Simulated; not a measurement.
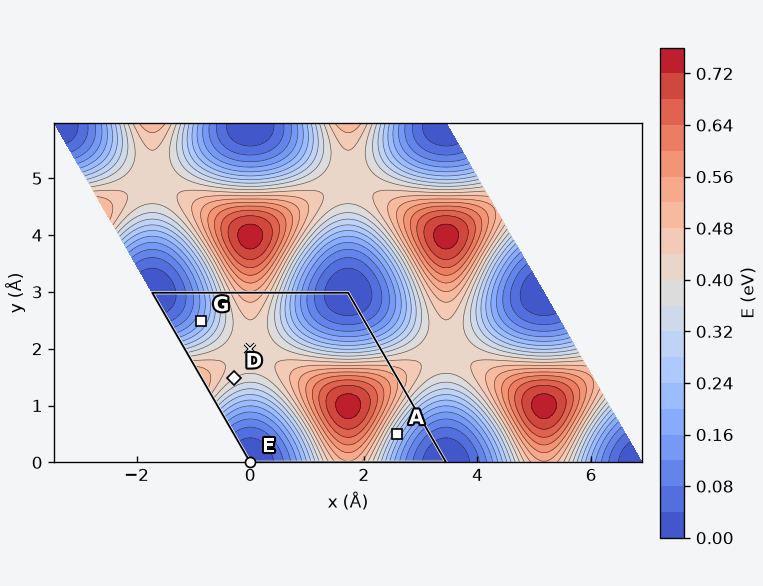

Cl on a two-dimensional sheet of NiTeS of the 1H type (3 atoms of substrate and one adsorbate in a 1 × 1 cell). 
- Cl is moved over the surface cell; relaxed at each place: the height of the adsorbate's atoms; substrate rigid; the origin of the map has the adsorbate above S2.
- Places are given modulo a cell vector. The map is drawn in real space over the plane of the surface.
- The scan uses a 6 × 6 grid; 9 points were computed and 26 follow by symmetry. At 1 point there is no value.
- Energies: eV, counted from the lowest grid point.
- With one adsorbate in each 1 × 1 cell, its nearest image is 3.4 Å away, so neighbouring adsorbates interact.
- Theory: DFT PBE+D3(BJ), scalar-relativistic, plane waves, PAW. Settings: cutoff 420 eV, k-mesh 9×9×1, gaussian smearing 0.1 eV, spin-polarised.

Drawn: filled contours, crosses at grid points without a value, the outline of one cell of the 2 × 2 shown, lettered points. Between grid points the surface is interpolated.

**Is E the lowest point of the computed grid?**

Yes. E, at the top site over a surface S atom, (0/6, 0/6) of the cell vectors, has the lowest energy of the grid.

**What kind of point is each of A, E: minimum, saddle, maximum or slope?**

A: on a slope; E: minimum. (In these two coordinates alone; a stationary point may lie a little off the grid point.)

The run behind this (4 atoms in its input) needed 50 min (wall time) on one thread of Arm Neoverse N1. Command: `dft run input.yaml --threads 1 --pin off --max-ram 3072MiB --backend cpu --events-out ev --progress --plain --runs-dir out`. The host was shared, and the program was a development build.
